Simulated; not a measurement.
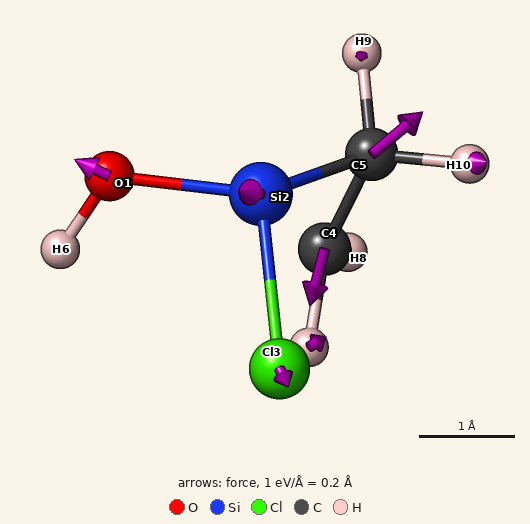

Starting geometry of C$_{2}$H$_{5}$ClOSi with the computed forces as purple arrows. The picture is a ball-and-stick view, seen from a free direction.

The run was meant to prepare an end point of a later path (torsion) calculation, from a guessed geometry; whether the relaxed structure still is that end point isn't judged here.

The calculation used an electronic-structure code, RKS PBE-D4/6-31G*. Settings: no spin polarisation; force threshold 0.015 eV/Å; at most 40 steps.

Question: What follows when this structure is relaxed?

Answer: It isn't relaxed: the largest force vector, on a C atom, is 3.76 eV/Å. The final displacements follow the starting forces only in part (cosine between the two patterns 0.49). Over 22 geometry steps the energy falls by 53.1 kcal/mol. Largest force component: 3.1 eV/Å at the start, 0.015 eV/Å at the end. The atom that moves furthest after the best rigid fit is an H atom (0.80 Å). By element the largest moves are H 0.80 Å, Si 0.64 Å, C 0.45 Å, O 0.29 Å, Cl 0.26 Å. Among the contacts that change: C–Si 1.767 → 2.716 Å, C–Si 2.280 → 3.095 Å, Cl–Si 2.040 → 2.175 Å, O–Si 1.613 → 1.681 Å. Bonds break: C–Si (1.77 → 2.72 Å). Among the angles between lasting bonds that change: H–C–H 105.0° → 116.3°, C–C–H 115.9° → 121.5°, H–C–H 111.6° → 117.0°. Among other motions, groups turn about O–Si by about 35°.

Time and hardware: the PBE-D4/6-31G* relaxation behind this (10 atoms in its input) needed 48 s of wall time on 2 threads of Arm Neoverse V1, with a peak memory of 0.15 GiB. Command: `dft run input.yaml --threads 2 --pin off --max-ram 3072MiB --backend cpu --events-out ev --progress --plain --runs-dir out`. The host was shared, so the time is rough. The program was a development build.
